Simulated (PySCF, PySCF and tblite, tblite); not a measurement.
# C₅H₁₀Se: telling isomers apart by computed NMR, part 3 of 3

PySCF and tblite. Atoms count from 0.

## (14) The ensemble, isomer A: properties at HCTH407/pcSseg-1 in dimethylsulfoxide

The job: settings as JSON, then the geometry in Å.

```
{"job": {"study": "conf", "smiles": "C[C@@H]1CCC[Se]1", "search": {"seed": 6057, "n_embed": 60, "ff_keep": 14, "window": 2.5, "nmax": 6, "temps": [250, 298.15, 350], "t_ref": 298.15, "order": 0.002}, "level": {"nmr": {"xc": "HCTH407", "basis": "pcSseg-1", "solvent": "dimethylsulfoxide"}, "sp": {"xc": "OLYP", "basis": "6-311G**", "solvent": "dimethylsulfoxide"}, "change": "HCTH407/pcSseg-1; solvent dimethylsulfoxide; energies OLYP/6-311G**"}, "kind": "conf"}, "charge": 0, "multiplicity": 1}
C     -2.187825     0.431756     0.114533
C     -0.866515    -0.066052    -0.437241
C      0.055353    -0.665092     0.616685
C      1.469274    -0.697217     0.050607
C      1.813913     0.717921    -0.380456
Se     0.194986     1.418237    -1.272338
H     -2.741281    -0.395666     0.556995
H     -2.793171     0.869705    -0.676984
H     -2.021693     1.187921     0.879369
H     -1.042045    -0.787563    -1.241689
H     -0.286782    -1.665781     0.887580
H      0.037341    -0.041357     1.513788
H      1.500725    -1.366308    -0.812310
H      2.187602    -1.055170     0.790439
H      2.649476     0.763587    -1.077415
H      2.023043     1.360022     0.477025
```

Log:

```text
conformer  sym    E(xTB)   E(DFT)   G(298.15 K)  weight  dipole/D
    1     C1      0.000    0.000    0.000   0.6026    2.834
    2     C1      0.284    0.152    0.247   0.3974    2.820

mean shielding (ppm) by class
class atoms           250 K   298.15 K      350 K
  0 C  0            158.302    158.248    158.207
  1 C  1            126.556    126.598    126.631
  2 C  2            138.382    138.423    138.454
  3 C  3            146.268    146.339    146.395
  4 C  4            143.431    143.441    143.449
  5 Se 5           1373.062   1372.658   1372.345
  6 H  6,7,8         30.194     30.196     30.198
  7 H  9             27.545     27.547     27.549
  8 H  10            29.465     29.472     29.477
  9 H  11            29.989     29.979     29.971
 10 H  12             29.57     29.565     29.561
 11 H  13            29.366      29.37     29.374
 12 H  14             28.54     28.539     28.537
 13 H  15            28.334     28.339     28.342
```

Against the first level, at 298 K (shieldings, ppm; largest changes first):

```csv
atoms,PBE0/pcSseg-1,HCTH407/pcSseg-1 in dimethylsulfoxide,change
Se5,1452,1373,-79
C1,135.2,126.6,-8.6
C4,149.9,143.4,-6.5
C3,151.5,146.3,-5.1
C2,142.9,138.4,-4.5
C0,161.0,158.2,-2.7
H9,27.97,27.55,-0.43
H15,28.64,28.34,-0.30
H13,29.66,29.37,-0.29
H14,28.82,28.54,-0.29
```

Weights: from PBE0/pcSseg-1 energies 1: 58 %, 2: 42 %; from OLYP/6-311G** in dimethylsulfoxide energies 1: 60 %, 2: 40 % (with a dispersion term where the level has one and the same thermal terms, so they don't follow from the SCF energies alone).

## (15) The test of assignment

The job: settings as JSON, then the geometry in Å.

```
{"job": {"study": "set", "relation": "regioisomers", "members": [{"smiles": "[CH3:1][C@@H:2]1[CH2:3][CH2:4][CH2:5][Se:6]1"}, {"smiles": "[CH3:1][C@@H:2]1[CH2:3][CH2:4][Se:5][CH2:6]1"}], "charge": 0, "search": {"seed": 6057, "n_embed": 60, "ff_keep": 14, "window": 2.5, "nmax": 6, "temps": [250, 298.15, 350], "t_ref": 298.15, "order": 0.002}, "level": {"nmr": {"xc": "PBE0", "basis": "pcSseg-1"}}, "dp4": {"C": [2.0, 10], "H": [0.2, 10]}, "second_levels": [{"nmr": {"xc": "HCTH407", "basis": "pcSseg-1", "solvent": "dimethylsulfoxide"}, "wide": true, "sp": {"xc": "OLYP", "basis": "6-311G**", "solvent": "dimethylsulfoxide"}, "change": "HCTH407/pcSseg-1; solvent dimethylsulfoxide; energies OLYP/6-311G**"}], "kind": "set"}, "charge": 0, "multiplicity": 1}
C     -2.187825     0.431756     0.114533
C     -0.866515    -0.066052    -0.437241
C      0.055353    -0.665092     0.616685
C      1.469274    -0.697217     0.050607
C      1.813913     0.717921    -0.380456
Se     0.194986     1.418237    -1.272338
H     -2.741281    -0.395666     0.556995
H     -2.793171     0.869705    -0.676984
H     -2.021693     1.187921     0.879369
H     -1.042045    -0.787563    -1.241689
H     -0.286782    -1.665781     0.887580
H      0.037341    -0.041357     1.513788
H      1.500725    -1.366308    -0.812310
H      2.187602    -1.055170     0.790439
H      2.649476     0.763587    -1.077415
H      2.023043     1.360022     0.477025
```

Log:

```text
isomer  G rel   conformers  SMILES
A     0.000      2   C[C@@H]1CCC[Se]1
B     0.177      2   C[C@@H]1CC[Se]C1

signals of isomer A at the second level: probabilities [1.0, 0.0]
```

The 2 candidates (regioisomers), with energies and dipoles from their ensembles above, at 298 K; shieldings at PBE0/pcSseg-1:

```csv
isomer,SMILES,conformers,ΔE,ΔG,μ rms (D)
A,C[C@@H]1CCC[Se]1,2,0.00,0.00,1.99
B,C[C@@H]1CC[Se]C1,2,0.13,0.18,2.06
```

Energies in kcal/mol.

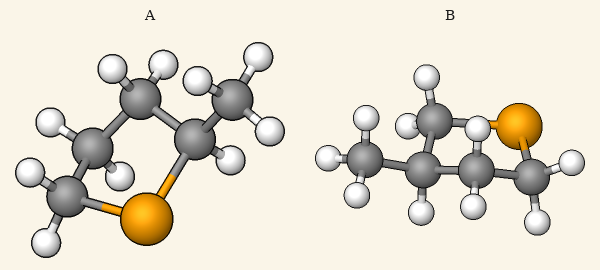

The leading conformer of each candidate.

The signals of isomer A, computed at a second level (HCTH407/pcSseg-1 in dimethylsulfoxide), stand in for a spectrum. The test takes 5 C values, 10 H values (hydrogens on carbon alone). Each candidate's shieldings are matched to them as sorted lists by a straight-line fit, or by a shift alone where signals are few or close (slope 1; a small slope inflates the errors), and the errors are weighed by Student-t tails (C: width 2.0 ppm, H: width 0.2 ppm).

```csv
candidate,C slope,C mean error,C largest,H slope,H mean error,H largest,P(C),P(H),P(all)
A,0.83,0.9,2.0,0.89,0.06,0.10,100.0,100.0,100.0
B,0.75,5.1,7.8,0.80,0.29,0.65,0.0,0.0,0.0
```

Errors in ppm, probabilities in per cent.

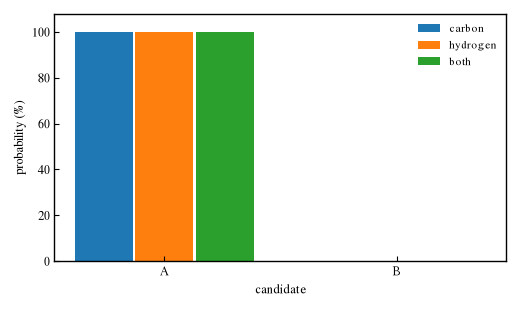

Probabilities for the signals of isomer A.

## (16) Summary of results

What follows sums up all 3 parts.

```
                                            quantity                                                value
                                conformers, isomer A  2; the first in weight is no. 1 (C1), 58 % at 298 K
                   root-mean-square dipole, isomer A                                               1.99 D
       averaged ¹³C shifts, isomer A (PBE0/pcSseg-1)                     51.7, 44.0, 37.0, 35.5, 25.9 ppm
        averaged ¹H shifts, isomer A (PBE0/pcSseg-1)   3.74, 3.08, 2.89, 2.06, 1.97, 1.92, 1.49, 1.44 ppm
                                conformers, isomer B  2; the first in weight is no. 1 (C1), 52 % at 298 K
                   root-mean-square dipole, isomer B                                               2.06 D
       averaged ¹³C shifts, isomer B (PBE0/pcSseg-1)                     43.3, 42.8, 41.5, 33.7, 20.1 ppm
        averaged ¹H shifts, isomer B (PBE0/pcSseg-1)   3.00, 2.97, 2.90, 2.53, 2.17, 1.88, 1.56, 1.11 ppm
                               lowest in free energy             A, B, within 0.5 kcal/mol of one another
signals of A (HCTH407/pcSseg-1 in dimethylsulfoxide)                                    best fit A, 100 %
```

What this shows: Conformer 1 leads for isomer A with 58 % at 298 K, and its share goes from 59 % at 250 K to 57 % at 350 K. Among conformers of isomer A over 5 %, H11 differs by 0.51 ppm, while the average moves by 0.01 ppm from 250 to 350 K. Spin-orbit coupling is left out, which matters at and beside the heavy atoms. Conformer 1 leads for isomer B with 52 % at 298 K, and its share goes from 51 % at 250 K to 53 % at 350 K. It is not the lowest in DFT energy (no. 2 is): thermal terms favour it. xTB puts no. 1 lowest, DFT no. 2. Among conformers of isomer B over 5 %, H9 differs by 0.57 ppm, while the average moves by 0.01 ppm from 250 to 350 K. Going from PBE0/pcSseg-1 to HCTH407/pcSseg-1 in dimethylsulfoxide moves Se5 of isomer A most, by 79 ppm of raw shielding; the energies behind both averages, dispersion terms included where typed, rank the same conformer first. The test names the right isomer, A, with 100 %. The stand-in spectrum is computed, so it shares geometries and errors with the candidates; a measured one would test harder.
